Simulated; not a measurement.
# GeSe₂ (slab): what the fields show

Input

```
crystal:
  lattice:
    - [3.4612797304, 0.0, 0.0]
    - [-1.7306398652, 3.1224543502, 0.0]
    - [0.0, 0.0, 29.6069233864]
  atoms:
    - { symbol: Ge, position: [0.0, 0.0, 0.303982953] }
    - { symbol: Se, position: [0.3316187788, 0.6632375575, 0.3549651787] }
    - { symbol: Se, position: [0.6683812212, 0.3367624425, 0.2530007273] }
  periodic: [true, true, false]
kpoints:
  mp_grid: { grid: [12, 12, 1] }
  band_path:
    path:
      - [0.0, 0.0, 0.0]
      - [0.5, 0.0, 0.0]
      - [0.3333333333, 0.3333333333, 0.0]
      - [0.0, 0.127604, 0.0]
    npoints: 1
hamiltonian:
  xc: pbe
scf:
  occupations: { method: fermi_dirac, width: 0.02 }
  n_extra_bands: 4
output:
  forces: true
  stress: true
  eigenvalues: true
  write_density: true
  write_potential: true
  elf: true
  volumetric_format: npy
```

Launched as:

```sh
dft run input.yaml --threads 4 --pin off --max-ram 5529MiB --backend cpu --events-out ev --progress --plain --runs-dir out
```

Started from the 1T monolayer prototype, which need not be the ambient phase; changed on purpose from its base cell (uniaxial x strain -4.0%); not relaxed (largest force 0.4 eV/Å).

These are results of DFT, PBE, plane waves, PAW, not measurements.

Core electrons are frozen (PAW), and the valence fields are smoothed inside the atomic spheres.

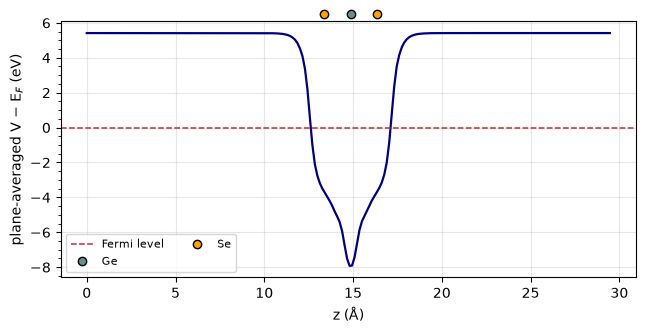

Figure 1. Plane average of the electrostatic potential (local pseudopotential plus Hartree) felt by an electron across the slab. Circles mark the heights of the atoms.

Q: How far above the Fermi level of the calculation is the vacuum level?

A: 5.4 eV.

Q: How thick is the slab, and how wide the vacuum?

A: The outermost nuclei are 3.0 Å apart, in 3 atomic planes; the vacuum between periodic images is 26.6 Å wide.

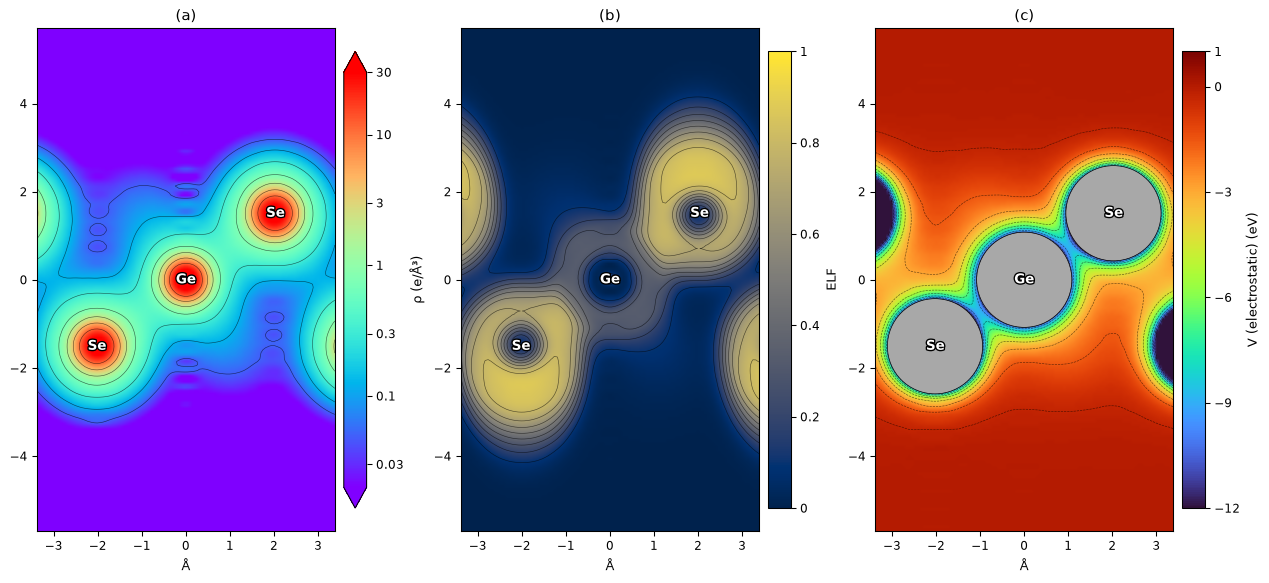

Figure 2. (a) valence pseudo-density; (b) ELF; (c) electrostatic potential (local pseudopotential plus Hartree) felt by an electron on the (110) plane of the calculation cell, a cut from vacuum to vacuum. Grey discs cover the atomic cores in the potential map.

Q: What does the map show?

A:
- Atoms in the plane: Ge and Se.
- Ge–Se (2.53 Å): ρ at the midpoint is about 0.48 e/Å³; the ELF is about 0.70 at the midpoint.
- The density dies away to nearly zero in the vacuum.
- The ELF also peaks beside Se, away from the bonds: lone-pair regions.
- Outside the cores the potential energy rises away from the atoms and is highest in the vacuum; its zero is arbitrary.

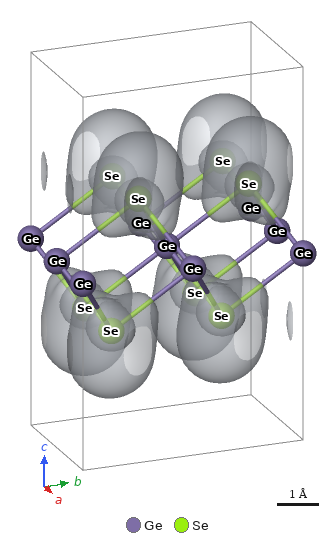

Figure 3. Isosurface of the electron localisation function at 0.7 (grey), seen slightly off an axis. Only the valence region is drawn (cores and ρ < 0.01 e/Å³ removed). Sticks mark near contacts.

Q: Describe the localisation domains.

A: At this value the surface marks out two regions on Se in which the atom's valence shell and bonds are merged, counted in one cell of 3 atoms. Counts are for one cell; the picture repeats the cell along the surface.

Cost: the PBE single point behind this (3 atoms in its input) needed 8.7 s on 4 threads of Arm Neoverse V2, with a peak memory of 0.77 GiB. The host was shared with other jobs. The program was a development build.
